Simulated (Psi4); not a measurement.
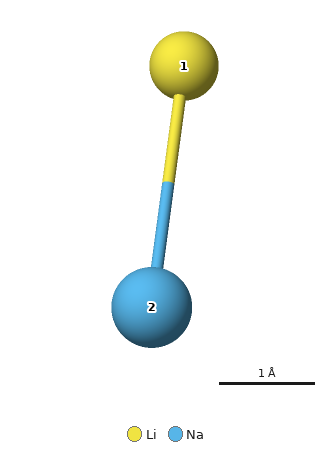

The structure (ball-and-stick view, seen at an oblique angle; atoms are numbered from 1 in the order of the input). Sticks mark near contacts.

## LiNa: excited-state calculation (part 1 of 3)

LiNa (lithium sodium), computed with EOM-CC2/pcseg-3, RHF (Psi4 1.11).

Input (job.py)
```python
import psi4

psi4.set_memory('1600 MB')
psi4.set_num_threads(1)
psi4.set_output_file('lina.out', False)

molecule = psi4.geometry("""
0 1
Li     0.000000     0.000000     0.000000
Na     0.000000     0.000000     2.810000
symmetry c1
""")

options = {'basis': 'pcseg-3', 'reference': 'rhf', 'scf_type': 'pk', 'roots_per_irrep': [3]}
psi4.set_options(options)

e, wfn = psi4.properties('eom-cc2', properties=['oscillator_strength'], return_wfn=True)
print(f'total energy {e:.8f} hartree = {e * 27.211386:.5f} eV')
```

Command:
```bash
python job.py
```

Log
```
Psi4 1.11 release

    Primary   basis highest AM E, G, H:  7, 6, 3
    Auxiliary basis highest AM E, G, H:  7, 7, 4
    Onebody   basis highest AM E, G, H:  -, -, -
    Solid Harmonics ordering:            Gaussian

   => Loading Basis Set <=

    Name: PCSEG-3
    Role: ORBITAL
    Keyword: BASIS

         ---------------------------------------------------------
                                   SCF
                              RHF Reference
                        1 Threads,   1525 MiB Core
         ---------------------------------------------------------

  ==> Geometry <==

    Molecular point group: c1
    Full point group: C_inf_v

    Geometry (in Angstrom), charge = 0, multiplicity = 1:

       Center              X                  Y                   Z               Mass
    ------------   -----------------  -----------------  -----------------  -----------------
         LI           0.000000000000     0.000000000000    -2.152960774857     7.016003436600
         NA           0.000000000000     0.000000000000     0.657039225143    22.989769282000

  Running in c1 symmetry.

  Rotational constants: A = ************  B =      0.39716  C =      0.39716 [cm^-1]
  Rotational constants: A = ************  B =  11906.52338  C =  11906.52338 [MHz]
  Nuclear repulsion =    6.214536637761565

  Charge       = 0
  Multiplicity = 1
  Electrons    = 14
  Nalpha       = 7
  Nbeta        = 7

  ==> Algorithm <==

  SCF Algorithm Type is PK.
  DIIS enabled.
  MOM disabled.
  Fractional occupation disabled.
  Guess Type is SAD.
  Energy threshold   = 1.00e-10
  Density threshold  = 1.00e-10
  Integral threshold = 1.00e-12

  ==> Primary Basis <==

  Basis Set: PCSEG-3
    Blend: PCSEG-3
    Number of shells: 24
    Number of basis functions: 66
    Number of Cartesian functions: 76
    Spherical Harmonics?: true
    Max angular momentum: 3

  ==> Integral Setup <==

  Using in-core PK algorithm.
   Calculation information:
      Number of atoms:                   2
      Number of AO shells:              24
      Number of primitives:             60
      Number of atomic orbitals:        76
      Number of basis functions:        66

      Integral cutoff                 1.00e-12
      Number of threads:                 1

  Performing in-core PK
  Using 4890732 doubles for integral storage.
  We computed 44845 shell quartets total.
  Whereas there are 45150 unique shell quartets.

  ==> DiskJK: Disk-Based J/K Matrices <==

    J tasked:                  Yes
    K tasked:                  Yes
    wK tasked:                  No
    Memory [MiB]:             1144
    Schwarz Cutoff:          1E-12

  Minimum eigenvalue in the overlap matrix is 5.7482956531E-03.
  Reciprocal condition number of the overlap matrix is 1.1296270565E-03.
    Using symmetric orthogonalization.

  ==> Pre-Iterations <==

  SCF Guess: Superposition of Atomic Densities via on-the-fly atomic UHF (no occupation information).

   -------------------------
    Irrep   Nso     Nmo
   -------------------------
     A         66      66
   -------------------------
    Total      66      66
   -------------------------

  ==> Iterations <==

                        Total Energy        Delta E     RMS |[F,P]|

   @RHF iter SAD:  -169.07587358830600   -1.69076e+02   0.00000e+00
   @RHF iter   1:  -169.27978512313990   -2.03912e-01   1.02838e-03 ADIIS/DIIS
   @RHF iter   2:  -169.28310036977661   -3.31525e-03   1.62963e-04 ADIIS/DIIS
   @RHF iter   3:  -169.28329466761622   -1.94298e-04   5.35655e-05 DIIS
   @RHF iter   4:  -169.28334057045325   -4.59028e-05   2.24868e-05 DIIS
   @RHF iter   5:  -169.28334977426061   -9.20381e-06   4.68776e-06 DIIS
   @RHF iter   6:  -169.28335020816752   -4.33907e-07   4.32874e-07 DIIS
   @RHF iter   7:  -169.28335021221119   -4.04367e-09   9.49534e-08 DIIS
   @RHF iter   8:  -169.28335021239050   -1.79313e-10   1.32164e-08 DIIS
   @RHF iter   9:  -169.28335021239414   -3.63798e-12   2.30900e-09 DIIS
   @RHF iter  10:  -169.28335021239431   -1.70530e-13   3.07789e-10 DIIS
   @RHF iter  11:  -169.28335021239425    5.68434e-14   4.45767e-11 DIIS
  Energy and wave function converged.

  ==> Post-Iterations <==

    Orbital Energies [Eh]
    ---------------------

    Doubly Occupied:

       1A    -40.395225     2A     -2.770433     3A     -2.457836
       4A     -1.493122     5A     -1.492757     6A     -1.492757
       7A     -0.175147

    Virtual:

       8A      0.005767     9A      0.031595    10A      0.031595
      11A      0.034332    12A      0.070838    13A      0.077235
      14A      0.079929    15A      0.079929    16A      0.114648
      17A      0.145113    18A      0.145113    19A      0.177016
      20A      0.281820    21A      0.281940    22A      0.281940
      23A      0.306334    24A      0.364146    25A      0.425992
      26A      0.425992    27A      0.426994    28A      0.426994
      29A      0.525884    30A      0.536791    31A      0.536791
      32A      0.592401    33A      0.592401    34A      0.593851
      35A      0.653417    36A      0.653417    37A      0.846870
      38A      0.943512    39A      0.943512    40A      0.976478
      41A      1.077679    42A      1.077679    43A      1.083771
      44A      1.083771    45A      1.117267    46A      1.117267
      47A      1.219698    48A      1.434279    49A      1.434279
      50A      1.472464    51A      1.472464    52A      1.640771
      53A      1.640771    54A      1.680032    55A      1.695265
      56A      1.695265    57A      1.742652    58A      1.742652
      59A      1.847364    60A      2.401998    61A      2.401998
      62A      2.477206    63A      2.477206    64A      2.510804
      65A      2.817264    66A      3.320278

    Final Occupation by Irrep:
              A
    DOCC [     7 ]
    NA   [     7 ]
    NB   [     7 ]

  @RHF Final Energy:  -169.28335021239425

   => Energetics <=

    Nuclear Repulsion Energy =              6.2145366377615652
    One-Electron Energy =                -250.4412185778704725
    Two-Electron Energy =                  74.9433317277146500
    Total Energy =                       -169.2833502123942537

Computation Completed

Properties will be evaluated at   0.000000,   0.000000,   0.000000 [a0]

Properties computed using the SCF density matrix

 Multipole Moments:

 ------------------------------------------------------------------------------------
     Multipole            Electronic (a.u.)      Nuclear  (a.u.)        Total (a.u.)
 ------------------------------------------------------------------------------------

 L = 1.  Multiply by 2.5417464519 to convert [e a0] to [Debye]
 Dipole X            :         -0.0000000            0.0000000           -0.0000000
 Dipole Y            :         -0.0000000            0.0000000           -0.0000000
 Dipole Z            :         -1.2034711            1.4523474            0.2488763
 Magnitude           :                                                    0.2488763

 ------------------------------------------------------------------------------------

	total time  =          1 seconds =       0.02 minutes
 MINTS: Wrapper to libmints.

   Calculation information:
      Number of threads:                 1
      Number of atoms:                   2
      Number of AO shells:              24
      Number of SO shells:              24
      Number of primitives:             60
      Number of atomic orbitals:        76
      Number of basis functions:        66

      Number of irreps:                  1
      Integral cutoff                 1.00e-12
      Number of functions per irrep: [  66 ]

 OEINTS: Overlap, kinetic, potential, dipole, and quadrupole integrals
         stored in file 35.

      Computing two-electron integrals...done
      Computed 490441 non-zero two-electron integrals.
        Stored in file 33.

	Wfn Parameters:
	--------------------
	Wavefunction         = EOM_CC2
	Number of irreps     = 1
	Number of MOs        = 66
	Number of active MOs = 66
	AO-Basis             = NONE
	Semicanonical        = false
	Reference            = RHF
	Print Level          = 1

	IRREP	# MOs	# FZDC	# DOCC	# SOCC	# VIRT	# FZVR
	-----	-----	------	------	------	------	------
	 A	   66	    0	    7	    0	    59	    0
	Transforming integrals...
	IWL integrals will be deleted.
	(OO|OO)...
	Presorting SO-basis two-electron integrals.
	Sorting File: SO Ints (nn|nn) nbuckets = 1
	Constructing frozen core operators
	Starting first half-transformation.
	Sorting half-transformed integrals.
	First half integral transformation complete.
	Starting second half-transformation.
	Two-electron integral transformation complete.
	(OO|OV)...
	Starting second half-transformation.
	Two-electron integral transformation complete.
	(OO|VV)...
	Starting second half-transformation.
	Two-electron integral transformation complete.
	(OV|OO)...
	Starting first half-transformation.
	Sorting half-transformed integrals.
	First half integral transformation complete.
	Starting second half-transformation.
	Two-electron integral transformation complete.
	(OV|OV)...
	Starting second half-transformation.
	Two-electron integral transformation complete.
	(OV|VV)...
	Starting second half-transformation.
	Two-electron integral transformation complete.
	(VV|OO)...
	Starting first half-transformation.
	Sorting half-transformed integrals.
	First half integral transformation complete.
	Starting second half-transformation.
	Two-electron integral transformation complete.
	(VV|OV)...
	Starting second half-transformation.
	Two-electron integral transformation complete.
	(VV|VV)...
	Starting second half-transformation.
	Two-electron integral transformation complete.
	Frozen core energy     =      0.00000000000000

	Size of irrep 0 of <ab|cd> integrals:     12.117 (MW) /     96.939 (MB)
	Total:                                    12.117 (MW) /     96.939 (MB)

	Size of irrep 0 of <ia|bc> integrals:      1.438 (MW) /     11.501 (MB)
	Total:                                     1.438 (MW) /     11.501 (MB)

	Size of irrep 0 of tijab amplitudes:       0.171 (MW) /      1.365 (MB)
	Total:                                     0.171 (MW) /      1.365 (MB)

	Nuclear Rep. energy          =      6.21453663776157
	SCF energy                   =   -169.28335021239425
	One-electron energy          =   -250.44121857946664
	Two-electron energy          =     74.94333172931087
	Reference energy             =   -169.28335021239420

	total time  =          1 seconds =       0.02 minutes
            **************************
            *                        *
            *        CCENERGY        *
            *                        *
            **************************

    Nuclear Rep. energy (wfn)     =    6.214536637761565
    SCF energy          (wfn)     = -169.283350212394254
    Reference energy    (file100) = -169.283350212394197

    Input parameters:
    -----------------
    Wave function   =     EOM_CC2
    Reference wfn   =     RHF
    Brueckner       =     No
    Memory (Mbytes) =     1600.0
    Maxiter         =     50
    R_Convergence   =     1.0e-07
    E_Convergence   =     1.0e-08
    Restart         =     Yes
    DIIS            =     Yes
    AO Basis        =     NONE
    ABCD            =     NEW
    Cache Level     =     2
    Cache Type      =     LOW
    Print Level     =     1
    Num. of threads =     1
    # Amps to Print =     10
    Print MP2 Amps? =     No
    Analyze T2 Amps =     No
    Print Pair Ener =     No
    Local CC        =     No
    SCS-MP2         =     False
    SCSN-MP2        =     False
    SCS-CCSD        =     False

MP2 correlation energy -0.1100693574319749
                Solving CC Amplitude Equations
                ------------------------------
  Iter             Energy              RMS        T1Diag      D1Diag    New D1Diag    D2Diag
  ----     ---------------------    ---------   ----------  ----------  ----------   --------
     0        -0.110069357431975    0.000e+00    0.000000    0.000000    0.000000    0.180589
     1        -0.109878705251808    2.888e-02    0.007718    0.019863    0.019863    0.180589
     2        -0.112408625431872    9.831e-03    0.009805    0.028945    0.028945    0.181103
     3        -0.112571975718940    4.602e-03    0.011563    0.035663    0.035663    0.181392
     4        -0.112480864062965    1.469e-03    0.011864    0.037342    0.037342    0.181449
     5        -0.112474704066850    5.550e-04    0.011927    0.037636    0.037636    0.181448
     6        -0.112487544499236    1.815e-04    0.011954    0.037729    0.037729    0.181440
     7        -0.112488402599473    3.297e-05    0.011958    0.037741    0.037741    0.181437
     8        -0.112488080441657    8.911e-06    0.011958    0.037740    0.037740    0.181436
     9        -0.112488066074562    3.644e-06    0.011958    0.037741    0.037741    0.181436
    10        -0.112488064640984    1.177e-06    0.011958    0.037741    0.037741    0.181436
    11        -0.112488059389373    1.456e-07    0.011958    0.037741    0.037741    0.181436
    12        -0.112488063452884    2.634e-08    0.011958    0.037741    0.037741    0.181436

    Iterations converged.

    Largest TIA Amplitudes:
              6   4         0.0221192871
              6   3         0.0193294755
              6  12         0.0156427339
              6   0        -0.0143141693
              4  30        -0.0103211695
              5  31        -0.0103211695
              3  32        -0.0096125485
              4  13        -0.0073804838
              5  14        -0.0073804838
              6  15         0.0061524891

    Largest TIjAb Amplitudes:
      6   6   0   0        -0.0542693351
      6   6   1   1        -0.0513975224
      6   6   2   2        -0.0513975224
      6   6   0   5        -0.0338652370
      6   6   5   0        -0.0338652370
      6   6   9   9        -0.0334215255
      6   6  10  10        -0.0334215255
      6   6   5   5        -0.0271145625
      6   6   3   3        -0.0266940821
      6   6   8   8        -0.0253791401

    SCF energy       (wfn)                    = -169.283350212394254
    Reference energy (file100)                = -169.283350212394197

    Opposite-spin MP2 correlation energy      =   -0.086895233339464
    Same-spin MP2 correlation energy          =   -0.023174124092511
    Singles MP2 correlation energy            =   -0.000000000000000
    MP2 correlation energy                    =   -0.110069357431975
      * MP2 total energy                      = -169.393419569826165
    CC2 correlation energy                    =   -0.112488063452884
      * CC2 total energy                      = -169.395838275847069
```

Time and hardware: the Psi4 run behind this (2 atoms in its input) needed 12 s (wall time) on one thread of Intel Xeon 6975P-C (Granite Rapids). The host was shared with other jobs, which can slow a run.
